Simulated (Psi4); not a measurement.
# C2H5Mg (SMILES [CH2][Mg][CH3]): UBLYP/def2-SVPD

Aim: the energy change on altering one bond length of C2H5Mg at UBLYP/def2-SVPD, from 2 runs. 

Program for the calculation: Psi4 1.11.

2 further runs of the same task are left out: 2 set aside as unsound or not needed.

### 1 The system as given

C2H5Mg has 8 atoms, charge 0, and is taken as a doublet. As SMILES, `[CH2][Mg][CH3]`. The shape is that of a PBE0-D4/def2-TZVP optimisation.

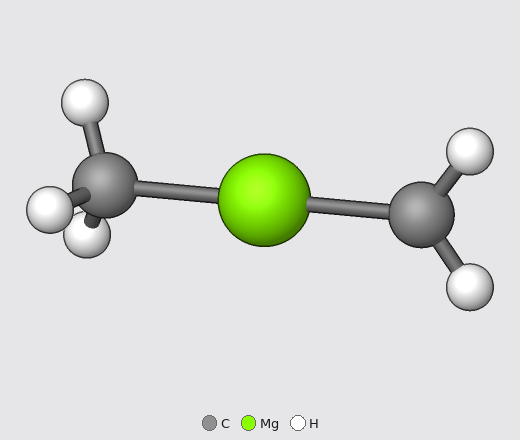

The structure, seen from a chosen angle (carbon grey, magnesium green, hydrogen white).

### 2 Energy and gradient at UBLYP/def2-SVPD

Contents of input.in:

```
memory 1600 mb

molecule {
  0 2
  C     -1.307500     1.238300    -1.453000
  Mg    -0.138800     0.135400    -0.173100
  C      1.045400    -0.983100     1.125700
  H     -2.085400     0.836800    -2.107700
  H     -1.252200     2.321500    -1.589200
  H      1.387200    -0.388900     1.979700
  H      1.939800    -1.373600     0.629300
  H      0.503800    -1.843600     1.532500
  symmetry c1
}

set {
  basis                def2-SVPD
  reference            uks
  puream               true
  e_convergence        1e-09
  d_convergence        1e-08
  scf_type             pk
  dft_radial_points    99
  dft_spherical_points 590
  maxiter              200
}

result, w = gradient('blyp', return_wfn=True)
oeprop(w, 'QUADRUPOLE', 'MULLIKEN_CHARGES', 'MAYER_INDICES')
print_variables()
```

Command:

```sh
$ psi4 -i input.in -o input.out -n 1
```

input.out:

```text
[...]
  Running in c1 symmetry.
[...]
  Nuclear repulsion =   72.655978158219568
[...]
  Multiplicity = 2
[...]
  Nalpha       = 15
  Nbeta        = 14
[...]
    Number of basis functions: 101
[...]
   @UKS iter   1:  -278.28617237201428   -7.79465e-02   1.14121e-02 ADIIS/DIIS
[...]
   @UKS iter  12:  -279.04651288568886   -4.83169e-12   4.81072e-09 DIIS
[...]
   @S^2 Observed:                7.530613686E-01
[...]
    Orbital Energies [Eh]
    ---------------------
    Alpha Occupied:
       1A    -46.268399     2A     -9.904830     3A     -9.879285
       4A     -2.918061     5A     -1.721847     6A     -1.721482
       7A     -1.711457     8A     -0.571690     9A     -0.557204
      10A     -0.333105    11A     -0.321744    12A     -0.321699
      13A     -0.258450    14A     -0.206929    15A     -0.173424
    Alpha Virtual:
      16A     -0.039312    17A     -0.021467    18A     -0.010716
      19A      0.005361    20A      0.040740    21A      0.046567
      22A      0.070698    23A      0.081376    24A      0.099960
      25A      0.101904    26A      0.121480    27A      0.125824
[...]
  @UKS Final Energy:  -279.04651288568886
   => Energetics <=
    Nuclear Repulsion Energy =             72.6559781582195683
    One-Electron Energy =                -529.0465355990504577
    Two-Electron Energy =                 206.4245139795236241
    DFT Exchange-Correlation Energy =     -29.0804694243815902
    Empirical Dispersion Energy =           0.0000000000000000
    VV10 Nonlocal Energy =                  0.0000000000000000
    Total Energy =                       -279.0465128856888555
[...]
  -Total Gradient:
     Atom            X                  Y                   Z
    ------   -----------------  -----------------  -----------------
       1       -0.002796940953     0.002649084778    -0.003012009352
       2       -0.000103038337     0.000127600978    -0.000266000301
       3        0.003331823872    -0.003152166762     0.003836713738
       4        0.006849724680     0.003661878921     0.005740876644
       5       -0.000583164668    -0.009593029607     0.001116951479
       6       -0.003161961711    -0.004973843204    -0.007674093533
       7       -0.008040319692     0.003630634784     0.004042354058
       8        0.004503532268     0.007650151560    -0.003785084524
[...]
 Multipole Moments:
 ------------------------------------------------------------------------------------
     Multipole            Electronic (a.u.)      Nuclear  (a.u.)        Total (a.u.)
 ------------------------------------------------------------------------------------
 L = 1.  Multiply by 2.5417464519 to convert [e a0] to [Debye]
 Dipole X            :         -1.0034008            0.9903829           -0.0130180
 Dipole Y            :          0.9503931           -0.9373545            0.0130386
 Dipole Z            :         -1.1071858            1.0909979           -0.0161880
 Magnitude           :                                                    0.0245260
 L = 2.  Multiply by 1.3450342976 to convert [e a0^2] to [Debye ang]
 Quadrupole XX       :       -122.5943220          102.3224095          -20.2719125
 Quadrupole XY       :         90.5213966          -88.0047621            2.5166345
[...]
  Mulliken Charges: (a.u.)
   Center  Symbol    Alpha    Beta     Spin     Total
       1     C     3.27434  2.27419  1.00014  0.45147
       2    MG     5.73358  5.66213  0.07145  0.60429
       3     C     2.80901  2.80744  0.00157  0.38354
       4     H     0.70144  0.73921 -0.03777 -0.44066
       5     H     0.69977  0.73784 -0.03807 -0.43762
       6     H     0.59164  0.59109  0.00055 -0.18273
       7     H     0.59794  0.59645  0.00148 -0.19439
       8     H     0.59228  0.59163  0.00065 -0.18391
   Total alpha = 15.00000, Total beta = 14.00000, Total charge =  0.00000
[...]
```

It took 57 s on 1 thread of Intel Xeon Platinum 8488C (Sapphire Rapids), shared host; peak memory 0.7 GiB.

### 3 The distorted shape

Contents of run.py:

```python
import psi4

psi4.set_memory('1600 MB')
psi4.set_num_threads(1)
psi4.set_output_file('psi4.out', False)

geom = psi4.geometry("""
0 2
C     -2.16382145     2.82780696    -2.97636022
Mg     0.04470147     0.74362802    -0.55769975
C      2.28251515    -1.37003065     1.89667654
H     -3.63383940     2.06908192    -4.21356391
H     -2.05931960     4.87475830    -3.23374092
H      2.92842354    -0.24715539     3.51050265
H      3.97268619    -2.10796871     0.95861649
H      0.95204402    -3.48389908     2.89600529
units au
symmetry c1
""")

psi4.set_options({
    'basis': 'def2-SVPD',
    'reference': 'uks',
    'puream': True,
    'e_convergence': 1e-09,
    'd_convergence': 1e-08,
    'scf_type': 'pk',
    'dft_radial_points': 99,
    'dft_spherical_points': 590,
    'maxiter': 200,
})

result, w = psi4.gradient("blyp", return_wfn=True)
psi4.oeprop(w, "LOWDIN_CHARGES", "MULLIKEN_CHARGES", "WIBERG_LOWDIN_INDICES", title="BLYP")
print('gradient / Eh bohr^-1')
print(result.np.round(6))
print(f'energy = {w.energy():.10f} Eh')
for k, v in sorted(psi4.core.scalar_variables().items()):
    print(f'{k:45s} {v:18.10f}')
```

Command:

```sh
$ python run.py
```

psi4.out (excerpt; [...] marks lines left out):

```text
[...]
  Running in c1 symmetry.
[...]
  Nuclear repulsion =   71.680726322000140
[...]
  Multiplicity = 2
[...]
  Nalpha       = 15
  Nbeta        = 14
[...]
    Number of basis functions: 101
[...]
   @UKS iter   1:  -278.23397840341892   -9.98769e-02   1.14475e-02 ADIIS/DIIS
[...]
   @UKS iter  13:  -279.01530991409265   -1.64846e-12   2.36696e-09 DIIS
[...]
   @S^2 Observed:                7.530822634E-01
[...]
  @UKS Final Energy:  -279.01530991409265
   => Energetics <=
    Nuclear Repulsion Energy =             71.6807263220001403
    One-Electron Energy =                -527.0722013935022687
    Two-Electron Energy =                 205.3712163355904465
    DFT Exchange-Correlation Energy =     -28.9950511781810079
    Empirical Dispersion Energy =           0.0000000000000000
    VV10 Nonlocal Energy =                  0.0000000000000000
    Total Energy =                       -279.0153099140926543
[...]
 Multipole Moments:
 ------------------------------------------------------------------------------------
     Multipole            Electronic (a.u.)      Nuclear  (a.u.)        Total (a.u.)
 ------------------------------------------------------------------------------------
 L = 1.  Multiply by 2.5417464519 to convert [e a0] to [Debye]
 Dipole X            :         -0.8160045            0.8526033            0.0365989
 Dipole Y            :          1.2955844           -1.1562607            0.1393237
 Dipole Z            :         -1.2811772            1.1944858           -0.0866914
 Magnitude           :                                                    0.1681249
[...]
  -Total Gradient:
     Atom            X                  Y                   Z
    ------   -----------------  -----------------  -----------------
       1       -0.002973513399     0.002557181065    -0.003099675826
       2        0.001472616502     0.002136416183    -0.001050240528
       3        0.043156174983     0.054327580455    -0.021907332005
       4        0.006765036867     0.003786563433     0.005645741298
       5       -0.000653939446    -0.009530583781     0.001065701062
       6       -0.000936605445    -0.000448361663    -0.010766445598
       7       -0.006154645751     0.008759623056     0.001795316137
       8       -0.040675447804    -0.061587986703     0.028316629503
[...]
  Mulliken Charges: (a.u.)
   Center  Symbol    Alpha    Beta     Spin     Total
       1     C     3.27681  2.27630  1.00051  0.44689
[...]
```

On the terminal:

```text
gradient / Eh bohr^-1
[[-0.002974  0.002557 -0.0031  ]
 [ 0.001473  0.002136 -0.00105 ]
 [ 0.043156  0.054328 -0.021907]
 [ 0.006765  0.003787  0.005646]
 [-0.000654 -0.009531  0.001066]
 [-0.000937 -0.000448 -0.010766]
 [-0.006155  0.00876   0.001795]
 [-0.040675 -0.061588  0.028317]]
energy = -279.0153099141 Eh
CURRENT ENERGY                                   -279.0153099141
CURRENT REFERENCE ENERGY                         -279.0153099141
DD SOLVATION ENERGY                                 0.0000000000
DFT FUNCTIONAL TOTAL ENERGY                      -279.0153099141
DFT TOTAL ENERGY                                 -279.0153099141
DFT VV10 ENERGY                                     0.0000000000
DFT XC ENERGY                                     -28.9950511782
GRID ELECTRONS ALPHA                               15.0000001572
GRID ELECTRONS BETA                                14.0000000603
GRID ELECTRONS TOTAL                               29.0000002174
NUCLEAR REPULSION ENERGY                           71.6807263220
ONE-ELECTRON ENERGY                              -527.0722013935
PCM POLARIZATION ENERGY                             0.0000000000
PE ENERGY                                           0.0000000000
SCF ITERATION ENERGY                             -279.0153099141
SCF ITERATIONS                                     13.0000000000
SCF TOTAL ENERGY                                 -279.0153099141
TWO-ELECTRON ENERGY                               205.3712163356
XC GRID RADIAL POINTS                              99.0000000000
XC GRID SPHERICAL POINTS                          590.0000000000
XC GRID TOTAL POINTS                           448643.0000000000
```

It took 64 s on 1 thread of Intel Xeon Platinum 8488C (Sapphire Rapids), shared host; peak memory 0.71 GiB.

### 4 What came out

Level: UBLYP/def2-SVPD.

```
                                                         quantity          value
                                        first shape: total energy  -279.04651 Eh
                                       first shape: dipole moment         0.06 D
                  first shape: HOMO energy (highest over α and β)       -4.72 eV
                   first shape: LUMO energy (lowest over α and β)       -2.93 eV
                                                first shape: ⟨S²⟩          0.753
                            first shape: largest force on an atom     0.499 eV/Å
                                    distorted shape: total energy  -279.01531 Eh
                                   distorted shape: dipole moment         0.43 D
              distorted shape: HOMO energy (highest over α and β)       -4.76 eV
               distorted shape: LUMO energy (lowest over α and β)       -2.97 eV
                                            distorted shape: ⟨S²⟩          0.753
                        distorted shape: largest force on an atom     4.065 eV/Å
energy change with the C3–H8 bond stretched from 1.095 to 1.424 Å       0.849 eV
```

What this shows: With the C3–H8 bond stretched from 1.095 to 1.424 Å the energy rises by 0.85 eV (19.6 kcal/mol). The first shape isn't relaxed at this level, so the change isn't measured from a minimum. The largest force (first shape) is 0.50 eV/Å: the shape isn't a stationary point for this species at this level.
